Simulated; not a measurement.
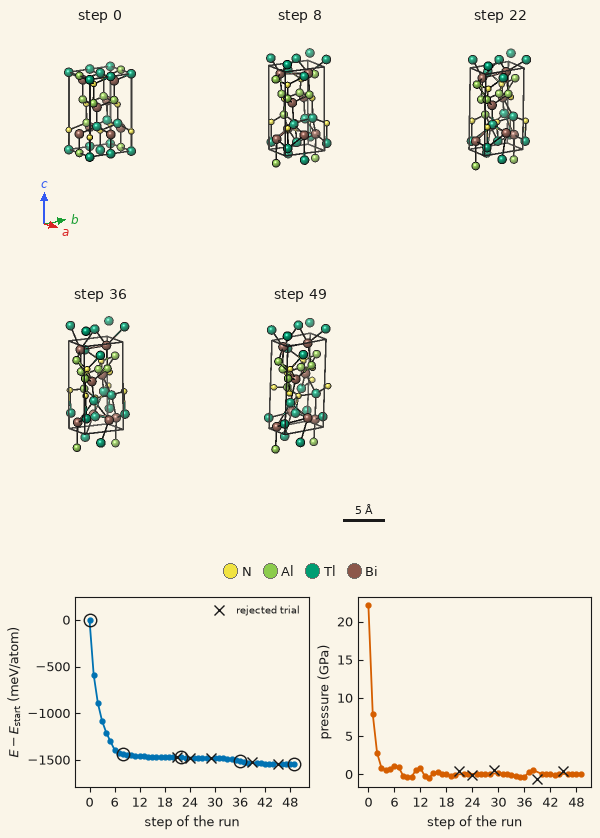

Frames of a relaxation of a crystal of AlTlBiN (a generated structure, set up in P1) (coarse preliminary run), marked on the history of the run. The picture is a ball-and-stick view of the cell of the calculation, seen slightly off an axis.

Case: elements placed on the zinc blende lattice at random.

Theory: DFT PBE, scalar-relativistic, plane waves, PAW. Settings: plane-wave cutoff 420 eV; k-point mesh 2 × 2 × 2; occupations gaussian; smearing width 0.1 eV; mesh shifted by (0.5, 0.5, 0.5); no spin polarisation; cell and atoms relaxed; force threshold 0.04 eV/Å; at most 50 steps.

Describe the path.

The relaxation stopped without meeting its thresholds, so the last structure isn't shown to be converged. It used up its limit of 50 steps. An N atom moves most relative to the cell: 2.55 Å along [0 2 3]. By element the largest moves are N 2.55 Å, Al 2.27 Å, Bi 2.18 Å, Tl 2.06 Å. The drawn cell changes as follows: a 7.920 → 8.455 Å (+6.8 %), b 7.920 → 8.376 Å (+5.8 %), c 9.700 → 11.054 Å (+14.0 %), α 90.0° → 89.3°, β 90.0° → 86.8°, γ 120.0° → 131.8°; the volume changes by +10.3 %. Near-neighbour distances that change, for instance: Al–N 4.585 → 1.879 Å, Al–Bi 2.439 → 5.047 Å, Bi–Tl 2.410 → 4.955 Å, N–Tl 2.404 → 4.929 Å. New bonds form, among them: Al–N (4.58 → 1.88 Å). Bonds break, among them: N–Tl (2.38 → 4.13 Å), N–Tl (2.40 → 4.93 Å), N–Tl (2.44 → 4.77 Å), N–Tl (2.46 → 3.88 Å). Bond angles that change, for instance: Tl–Bi–Tl 110.1° → 60.1°, Tl–Bi–Tl 109.1° → 63.0°, Al–Bi–Tl 109.8° → 152.9°. The space group stays P1 (No. 1). Over 44 accepted moves (49 points after the start) the energy falls by 1548 meV per atom. Largest force component: 9 eV/Å at the start, 0.16 eV/Å at the end. The pressure goes from 22.12 to 0.09 GPa. The line search rejected the trial steps at points 21, 24, 29, 39, 45 of the run. From step 0 to 8: an Al atom moves most (1.45 Å), volume +6.6 %, energy −1438 meV per atom. From step 8 to 22: a Tl atom moves most (0.85 Å), volume −1.2 %, energy −36.6 meV per atom. From step 22 to 36: a Bi atom moves most (1.46 Å), volume +4.6 %, energy −40.2 meV per atom. From step 36 to 49: a Tl atom moves most (0.73 Å), volume +0.1 %, energy −33.6 meV per atom.

| step | E − E(0), meV/atom | largest force component, eV/Å | pressure, GPa | volume, Å³/atom | note |
| --- | --- | --- | --- | --- | --- |
| 0 | 0.00 | 8.9551 | 22.12 | 21.956 |  |
| 1 | -588.79 | 4.5168 | 7.91 | 23.481 |  |
| 2 | -891.58 | 3.3828 | 2.80 | 23.799 |  |
| 3 | -1082.16 | 2.5180 | 0.86 | 23.743 |  |
| 4 | -1207.29 | 1.6328 | 0.54 | 23.572 |  |
| 5 | -1301.89 | 1.1166 | 0.73 | 23.049 |  |
| 6 | -1392.39 | 0.6646 | 1.06 | 22.861 |  |
| 7 | -1430.50 | 0.5670 | 0.90 | 22.772 |  |
| 8 | -1438.02 | 1.3567 | -0.17 | 23.412 |  |
| 9 | -1450.75 | 0.2632 | -0.37 | 23.275 |  |
| 10 | -1451.47 | 0.2325 | -0.31 | 23.254 |  |
| 12 | -1459.62 | 0.8930 | 0.81 | 23.106 |  |
| 14 | -1467.19 | 0.3434 | -0.43 | 23.545 |  |
| 16 | -1468.90 | 0.2495 | 0.28 | 23.375 |  |
| 18 | -1470.60 | 0.0666 | -0.03 | 23.405 |  |
| 20 | -1473.16 | 0.4237 | -0.07 | 23.188 |  |
| 22 | -1474.59 | 0.2238 | 0.04 | 23.133 |  |
| 24 | -1475.30 | 0.3213 | -0.04 | 23.208 | rejected |
| 26 | -1476.85 | 0.0721 | 0.00 | 23.178 |  |
| 28 | -1479.88 | 0.2302 | 0.06 | 23.226 |  |
| 31 | -1483.13 | 0.1235 | 0.04 | 23.429 |  |
| 33 | -1488.05 | 0.2256 | -0.06 | 23.814 |  |
| 35 | -1501.95 | 0.7715 | -0.39 | 24.128 |  |
| 37 | -1522.08 | 1.1116 | 0.23 | 24.177 |  |
| 39 | -1519.04 | 1.2643 | -0.60 | 24.538 | rejected |
| 41 | -1537.03 | 0.2250 | -0.02 | 24.317 |  |
| 43 | -1541.39 | 0.1861 | -0.14 | 24.480 |  |
| 45 | -1541.97 | 0.3555 | 0.36 | 24.179 | rejected |
| 47 | -1544.13 | 0.0986 | 0.08 | 24.324 |  |
| 49 | -1548.40 | 0.1591 | 0.09 | 24.227 |  |

The PBE cell relaxation behind this (24 atoms in its input) lasted 13 min of wall time on 4 threads of Arm Neoverse V1, with a peak memory of 1.6 GiB. The command was `dft run input.yaml --threads 4 --pin off --max-ram 9216MiB --backend cpu --events-out ev --progress --plain --runs-dir out`. The host was shared, and the program was a development build.
